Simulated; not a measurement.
**Al(111) / 4 layers Os(0001) / Al(111): conductance against the energy step**

A convergence study of Al(111) / 4 layers Os(0001) / Al(111) over the energy step.

Program: an electronic-structure code. Level of theory: plane-wave DFT, PBE, PAW files; ballistic transport by layer matching (Landauer), zero bias. Results are calculated unless marked as measured.

## Step 1: The starting structure

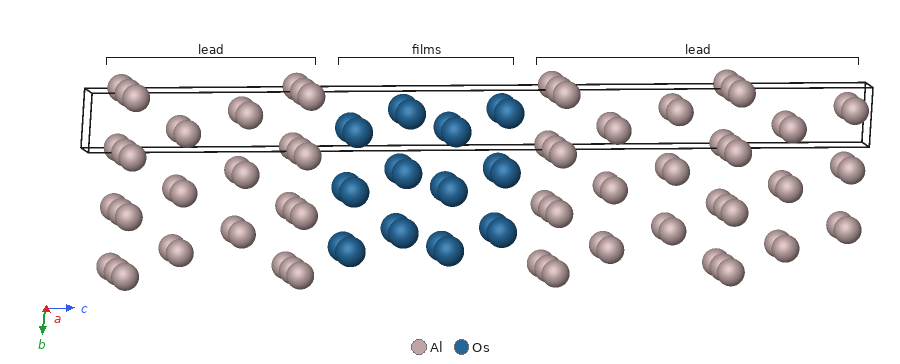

Start, viewed from the side, with the c axis across the page; aluminium light grey, osmium blue. 2×3×1 cells are drawn. Some periodic images of atoms are drawn too.

The cell holds 14 atoms: 10 Al and 4 Os. Cell: a = 2.862 Å, b = 2.862 Å, c = 31.254 Å, α = 90.0°, β = 90.0°, γ = 120.0°. It derives from Al and Os. Regions: lead, 10 atoms (10 Al); films, 4 atoms (4 Os). The structure is stacked along c, and the current runs across the ab planes.

## Step 2: Rung 1

This rung of a ladder sets the energy step to 0.038 eV. Energies from -0.27 to 0.27 eV in steps of 0.038 eV cover the slope of the Fermi function at 300 K, so the program can form a conductance.

File input.yaml:

```yaml
crystal:
  lattice:
    - [2.862347037, 0.0, 0.0]
    - [-1.4311735185, 2.4788652485, 0.0]
    - [0.0, 0.0, 31.2535349828]
  atoms:
    - { symbol: Al, position: [0.0, 0.0, 0.0373893156] }
    - { symbol: Al, position: [0.3333333333, 0.6666666667, 0.1121679469] }
    - { symbol: Al, position: [0.6666666667, 0.3333333333, 0.1869465782] }
    - { symbol: Al, position: [0.0, 0.0, 0.2617252095] }
    - { symbol: Os, position: [0.3333333333, 0.6666666667, 0.3306412361] }
    - { symbol: Os, position: [0.6666666667, 0.3333333333, 0.3936946578] }
    - { symbol: Os, position: [0.3333333333, 0.6666666667, 0.4567480796] }
    - { symbol: Os, position: [0.6666666667, 0.3333333333, 0.5198015013] }
    - { symbol: Al, position: [0.0, 0.0, 0.5887175279] }
    - { symbol: Al, position: [0.3333333333, 0.6666666667, 0.6634961592] }
    - { symbol: Al, position: [0.6666666667, 0.3333333333, 0.7382747905] }
    - { symbol: Al, position: [0.0, 0.0, 0.8130534218] }
    - { symbol: Al, position: [0.3333333333, 0.6666666667, 0.8878320531] }
    - { symbol: Al, position: [0.6666666667, 0.3333333333, 0.9626106844] }
kpoints:
  mp_grid: { grid: [13, 13, 1] }
hamiltonian:
  xc: pbe
scf:
  occupations: { method: fermi_dirac, width: 0.1 }
output:
  transmission:
    leads: [[0, 1]]
    kmesh: [20, 20]
    e_range: [-0.27, 0.27]
    de: 0.038
```

Command:

```
$ dft run input.yaml --threads 4 --pin off --max-ram 8192MiB --backend cpu --events-out ev --progress --plain --runs-dir out
```

Numbers of over 12 decimals in the logs are rounded to 6 here.

Log:

```text
Engine: dft, x86_64-unknown-linux-gnu
Pseudopotentials: kind: paw
Pseudopotential: Al, paw, valence charge 3, recommended cutoff 420 eV (normal), Al.paw
Pseudopotential: Os, paw, valence charge 16, recommended cutoff 420 eV (normal), Os.paw
Functional definition: PBE
  parameter kappa = 0.804
  parameter beta = 0.066725
  exchange = pbe_x(kappa = kappa, mu = beta*pi^2/3)
  correlation = pbe_c(beta = beta)
Crystal: 14 atoms, lattice volume = 221.755 Å³
Basis set: ecut = 420 eV, 4353 PW (Γ)
Bands: 61, of which v1, the nominal top of the filled ones, is band 47 counted from 1 (46 counted from 0)
Symmetry: 12 space group operations
Space group: P-3m1 (ITA 164), of the structure as read, at distance tolerance 6.1e-5 Å
k-points: 21 of 169
Non-local potential: Al, projectors of the file, l = 0: 2, l = 1: 2, l = 2: 1
Non-local potential: Os, projectors of the file, l = 0: 3, l = 1: 2, l = 2: 2, l = 3: 1
PAW form: soft (Blöchl's): semilocal exchange-correlation on the pseudo side does not see the compensation charge
PAW one-centre angular grid: Al, 110 points (default); XC on 64 Gauss nodes
PAW one-centre angular grid: Os, 590 points (default); XC on 64 Gauss nodes
Initial density: superposition of atomic densities (neutral atoms: chi_scale 0, normalization atom), corrected by the library's trained network
Initial wavefunctions: pseudopotential atomic-orbital guess
Functional: x = pbe(κ = 0.804, μ = 0.219515), c = pbe(β = 0.066725)
SCF iter   1: F=—  HF=-50912.949931 eV  |F-HF|=—  |Δ(HF+E_count)|=         —  Δρ=8.64e-3  dr2=8.77e0  ethr=1.77e-3  ⟨swp⟩=8.1  Hψ=5356  notcnv=0  defer=4
preconditioner: auto → Kerker (q_TF=auto, 2.365 Å⁻¹)  [metal: Δε(μ)=0.034 eV  Ē_g=6.284 eV  σ=0.100 eV  W_gap=0.09  n_scr=22 (ndim 8)  ℏωp=19.6 eV  f_vac=0.000  D(μ)=7.07/eV (n_scr^D=22)]
SCF iter   2: F=—  HF=-50912.912623 eV  |F-HF|=—  |Δ(HF+E_count)|=   3.73e-2  Δρ=4.54e-3  dr2=3.18e0  ethr=1.77e-3  ⟨swp⟩=1.0  Hψ=1491  notcnv=0  defer=4
SCF iter   3: F=—  HF=-50912.892949 eV  |F-HF|=—  |Δ(HF+E_count)|=   1.97e-2  Δρ=7.80e-4  dr2=3.26e-2  ethr=1.77e-3  ⟨swp⟩=1.0  Hψ=1264  notcnv=0  defer=4
SCF iter   4: F=—  HF=-50912.892158 eV  |F-HF|=—  |Δ(HF+E_count)|=   7.91e-4  Δρ=1.65e-4  dr2=2.52e-3  ethr=3.47e-5  ⟨swp⟩=1.0  Hψ=1264  notcnv=0  defer=6
SCF iter   5: F=—  HF=-50912.892143 eV  |F-HF|=—  |Δ(HF+E_count)|=   1.57e-5  Δρ=5.35e-5  dr2=3.14e-5  ethr=2.68e-6  ⟨swp⟩=1.0  Hψ=1264  notcnv=0  defer=6
SCF iter   6: F=—  HF=-50912.892339 eV  |F-HF|=—  |Δ(HF+E_count)|=   1.96e-4  Δρ=9.11e-6  dr2=8.78e-7  ethr=3.34e-8  ⟨swp⟩=1.5  Hψ=1371  notcnv=0  defer=7
SCF iter   7: F=-50912.892339 eV  HF=-50912.892339 eV  |F-HF|=2.43e-8  |Δ(HF+E_count)|=   1.34e-9  Δρ=1.53e-6  dr2=2.68e-8  ethr=1.06e-10  ⟨swp⟩=9.5  Hψ=3601  notcnv=0
SCF 1 converged in 7 iterations: F = -50912.892339 eV  dr2 = 2.68e-8
  greatest PAW one-centre occupation: 1.000 electrons in one spin orbital (limit 2), on the Os atom at site 6 (counted from 0), in its partial waves of l = 0
transmission: 191 of 1892 steps passed
transmission: 379 of 1892 steps passed
[...]
transmission: 1892 of 1892 steps passed
SCF converged after 7 iterations
Free energy (F): -50912.892339 eV
Harris-Foulkes:  -50912.892339 eV  (|F-HF|=2.43e-8)
Internal energy: -50912.646452 eV  (E = F + TS)
E sigma→0 (E₀):  -50912.769396 eV
Entropy (-TS):   -0.245887 eV (-17.563 meV/atom)
Fermi energy:    12.442919 eV
--- Per-component energies (eV) ---
  E_band       = -885.205780
  E_kinetic    = 2479.322624
  E_local      = -112327.057064  (includes V_loc(G=0)·N_el)
  E_nonlocal   = 95.360082
  E_hartree    = 55584.658420
  E_xc         = -1464.981793
  E_vxc        = -1426.920753  (∫ρ·V_xc dr)
  E_paw        = -40721.062307  (= ΣΔE_a)
  E_vpaw       = -875.257596  (= ΣTr[D̂ρ^β])
  E_aug_tail   = -0.000255  (compensation charges beyond the density's cutoff)
  E_ewald      = 45441.113840
  E_smearing   = -0.245887  (= −TS)
  E_closure    = -0.000000  (closes the sum)
  Σ components = -50912.892339   (vs F -50912.892339, Δ=0.00e0)
--- Band table (eV; the first three rows and the last of 21) ---
  k-point 0: bands = [... 43 lower, 11.0175, 11.0175, 12.2541, 12.3094, 12.4632, 12.4632, 13.7372, 13.7372, ... 10 higher]
  k-point 1: bands = [... 43 lower, 10.9598, 11.0173, 11.7442, 12.3715, 12.4151, 12.5849, 13.7390, 13.8297, ... 10 higher]
  k-point 2: bands = [... 43 lower, 11.0604, 11.1905, 11.5168, 12.3318, 12.5912, 12.8673, 13.7337, 14.1290, ... 10 higher]
  k-point 20: bands = [... 43 lower, 10.9355, 11.0144, 11.0966, 11.2805, 11.3900, 11.5245, 11.7904, 11.8597, ... 10 higher]
--- Transmission ---
  basis      : 61 plane waves across, 43 finite elements along
  points     : 44, standing for a mesh of 20 x 20
  filling    : by the input's occupations and mesh, since the crystals that have channels conduct as metals do. If one of these is a semiconductor, that mesh has misplaced its level
  energies   : 15 from -0.270000 to 0.262000 eV about the Fermi level, 0.038000 eV apart; the leads are filled to 0.000000 eV, and channels, transmission and decay are at -0.004000 eV
  crystal 0  : Al1, at the sites [0, 1], period 2.3371 Å, over 23.37 Å; its Hamiltonian steps by up to 18.8 meV
    offset         : up to 0.0000 Å between an atom of the period and one for which it stands
    filled         : 60.4 meV under the level at which it is neutral
    channels       : 1.322500e0 a spin
    conductance    : 1.4382e15 S/m² at 300 K; may be off by some 0.0 % by where its bands' edges are placed, 6.3 % from the k-mesh, 1.8 % from the distance to neutral
    slowest decay  : 0.0431 /Å at (0.3500, 0.3000)
  junction   : crystal 0 to crystal 0, -1.64 to 27.28 Å
    transmission   : 1.910221e-1 a spin
    conductance    : 2.2183e14 S/m² at 300 K (2.3609e14 on every other point, 2.2310e14 on every other energy)
    error estimate : 0.6 % from the energy spacing and 0.0 % from band edges of the leads and from resonances (wavevectors taken as independent; lower de), 14.5 % from the k-mesh, 27.2 % from the steps of its leads' Hamiltonians or their offsets (lay more layers), 4.2 % from the distance to neutral
    resistance     : 3.8128e-3 Ω µm² beyond half of each lead's own
```

Elapsed: 14 s, on 4 threads of Intel Xeon Platinum 8488C (Sapphire Rapids), shared host; peak memory 0.79 GiB; 51 s of CPU time.

Reading the cycles: dr2 is the Hartree energy of the density residual (eV), the measure of convergence; HF is the Harris–Foulkes estimate of the energy, which meets the free energy F at convergence.

This step gave:

- free energy: -50912.8923 eV
- energy at zero smearing: -50912.7694 eV
- Fermi energy: 12.44 eV
- cell area: 7.095 Å²
- step of the lead's potential: 18.8 meV
- ballistic conductance of the lead: 1.44e15 S/m²
- estimated errors of the lead's conductance: 0, 6.3, 1.8 % (band edges, k-mesh, distance from neutral)
- lead conductance per cell: 1.317 G₀
- conductance of the junction: 2.22e14 S/m²
- junction conductance per cell: 0.2031 G₀
- estimated errors of the junction's conductance: 0.6, 0, 14.5, 27.2, 4.2 % (energy step, band edges, k-mesh, leads' steps, distance from neutral)
- area resistance that the stack adds (contact term taken off, spin by spin): 3.813 fΩ m²

Per spin. Transmission, zone mean against energy, zero at the Fermi level:

| energy (eV) | transmission, zone mean |
| --- | --- |
| -0.270 | 0.178 |
| -0.232 | 0.189 |
| -0.194 | 0.161 |
| -0.156 | 0.175 |
| -0.118 | 0.245 |
| -0.080 | 0.262 |
| -0.042 | 0.235 |
| -0.004 | 0.191 |
| 0.034 | 0.180 |
| 0.072 | 0.189 |
| 0.110 | 0.210 |
| 0.148 | 0.234 |
| 0.186 | 0.210 |
| 0.224 | 0.202 |
| 0.262 | 0.200 |

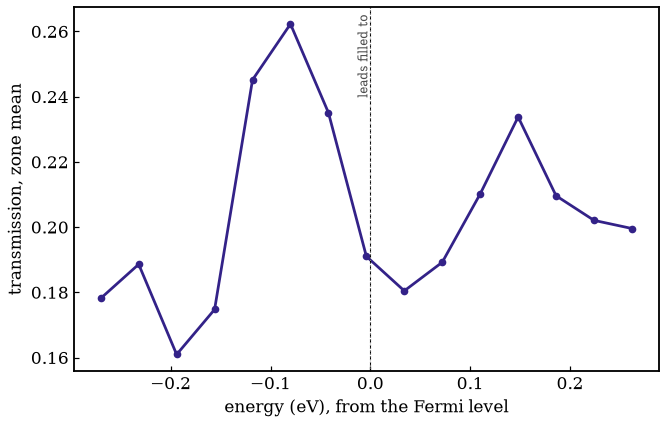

Transmission, zone mean against energy.

Per spin. The open channels, zone mean, lead by energy, zero at the Fermi level:

| energy (eV) | open channels, zone mean, lead |
| --- | --- |
| -0.270 | 1.29 |
| -0.232 | 1.29 |
| -0.194 | 1.28 |
| -0.156 | 1.31 |
| -0.118 | 1.28 |
| -0.080 | 1.28 |
| -0.042 | 1.29 |
| -0.004 | 1.32 |
| 0.034 | 1.32 |
| 0.072 | 1.35 |
| 0.110 | 1.38 |
| 0.148 | 1.40 |
| 0.186 | 1.43 |
| 0.224 | 1.44 |
| 0.262 | 1.44 |

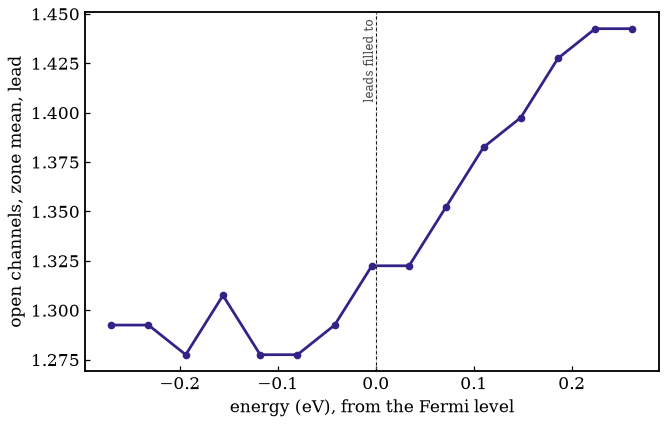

Open channels, zone mean, lead, plotted against energy.

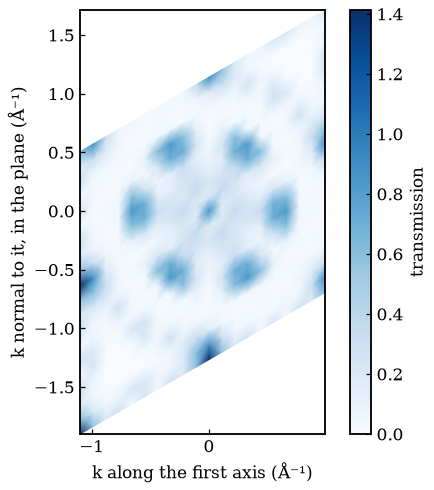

Transmission over k1 and k2. At -0.0040 eV from the Fermi level (the log's summary may quote the solved energy on the other side of it).

The lead's potential steps by 19 meV from period to period, small in itself. The program estimates the junction's conductance to 14 % from the k-mesh, 4.2 % from the leads' distance from neutral and 27 % from their steps; more lead layers would test the latter.

By hand: 1/G − 1/G_lead = 1/0.2218 − 1/1.438 = 3.81 fΩ m² with G in 10¹⁵ S/m².

## Step 3: Rung 2

This rung of a ladder sets the energy step to 0.026 eV.

Changes to input.yaml since step 2:

```diff
@@ -31,2 +31,2 @@
     e_range: [-0.27, 0.27]
-    de: 0.038
+    de: 0.026
```

Log:

```text
[...]
Crystal: 14 atoms, lattice volume = 221.755 Å³
Basis set: ecut = 420 eV, 4353 PW (Γ)
Bands: 61, of which v1, the nominal top of the filled ones, is band 47 counted from 1 (46 counted from 0)
Symmetry: 12 space group operations
[...]
k-points: 21 of 169
[...]
--- Transmission ---
  basis      : 61 plane waves across, 43 finite elements along
  points     : 44, standing for a mesh of 20 x 20
[...]
filled         : 60.5 meV under the level at which it is neutral
    channels       : 1.322500e0 a spin
[...]
slowest decay  : 0.0451 /Å at (0.3500, 0.3000)
  junction   : crystal 0 to crystal 0, -1.64 to 27.28 Å
    transmission   : 1.954870e-1 a spin
[...]
resistance     : 3.8134e-3 Ω µm² beyond half of each lead's own
[key lines of the parts left out:]
SCF converged after 7 iterations
Free energy (F): -50912.892339 eV
Fermi energy:    12.442919 eV
```

The job ended after 16 s (4 threads; peak memory 0.78 GiB; 57 s of CPU time).

This step gave:

* estimated errors of the junction's conductance: 0.1, 0, 14.5, 24.6, 4.2 % (energy step, band edges, k-mesh, leads' steps, distance from neutral)

Per spin. The transmission, zone mean by energy, zero at the Fermi level:

| energy (eV) | transmission, zone mean |
| --- | --- |
| -0.270 | 0.178 |
| -0.244 | 0.182 |
| -0.218 | 0.169 |
| -0.192 | 0.161 |
| -0.166 | 0.167 |
| -0.140 | 0.200 |
| -0.114 | 0.248 |
| -0.088 | 0.264 |
| -0.062 | 0.252 |
| -0.036 | 0.235 |
| -0.010 | 0.195 |
| 0.016 | 0.182 |
| 0.042 | 0.181 |
| 0.068 | 0.188 |
| 0.094 | 0.200 |
| 0.120 | 0.218 |
| 0.146 | 0.234 |
| 0.172 | 0.216 |
| 0.198 | 0.207 |
| 0.224 | 0.202 |
| 0.250 | 0.199 |

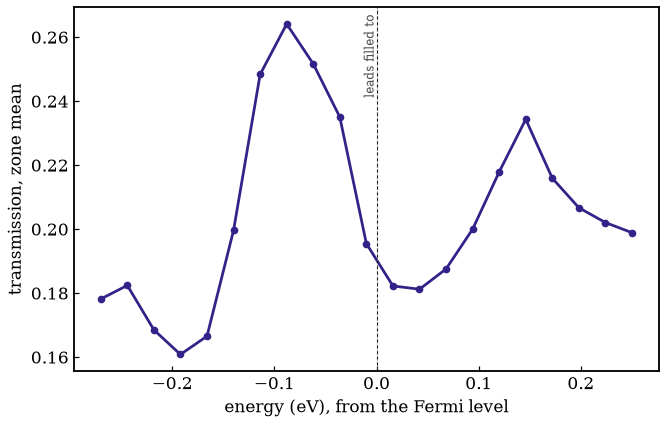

Transmission, zone mean against energy.

The conductance of the junction is 2.2e14 S/m², 0.018 % under the 2.2e14 S/m² of the last finished run, within the error estimates, leads' steps apart, of 14 and 14 %. The estimate from the leads' steps, 25 %, is larger still.

## Step 4: Rung 3

This rung of a ladder sets the energy step to 0.013 eV.

Changes to input.yaml since step 3:

```diff
@@ -31,2 +31,2 @@
     e_range: [-0.27, 0.27]
-    de: 0.026
+    de: 0.013
```

Log:

```text
[...]
Crystal: 14 atoms, lattice volume = 221.755 Å³
Basis set: ecut = 420 eV, 4353 PW (Γ)
Bands: 61, of which v1, the nominal top of the filled ones, is band 47 counted from 1 (46 counted from 0)
Symmetry: 12 space group operations
[...]
k-points: 21 of 169
[...]
--- Transmission ---
  basis      : 61 plane waves across, 43 finite elements along
  points     : 44, standing for a mesh of 20 x 20
[...]
filled         : 60.6 meV under the level at which it is neutral
    channels       : 1.322500e0 a spin
[...]
slowest decay  : 0.0406 /Å at (0.3500, 0.3000)
  junction   : crystal 0 to crystal 0, -1.64 to 27.28 Å
    transmission   : 1.869928e-1 a spin
[...]
resistance     : 3.8129e-3 Ω µm² beyond half of each lead's own
[key lines of the parts left out:]
SCF converged after 7 iterations
Free energy (F): -50912.892339 eV
Fermi energy:    12.442919 eV
```

Wall time 22 s (4 threads); peak memory 0.75 GiB.

This step gave:

```yaml
estimated_errors_of_the_junction_s_conductance: 0, 0, 14.5, 24.6, 4.2 % (energy step, band edges, k-mesh, leads' steps, distance from neutral)
```

The conductance of the junction is 2.2e14 S/m², 0.014 % over the 2.2e14 S/m² of the last finished run, within the error estimates, leads' steps apart, of 14 and 14 %. The estimate from the leads' steps, 25 %, is larger still.

(Part 1 of 2 ends here.)

[Logs are printed without paths, hosts, clocks, repeated set-up lines and the standing remarks that a program may print on its own settings, such as how far it seeks lower states.]

[Hosts, paths, dates, database ids (printed as entryN), source tags and the programs' standing remarks are cut or masked in the printed files.]
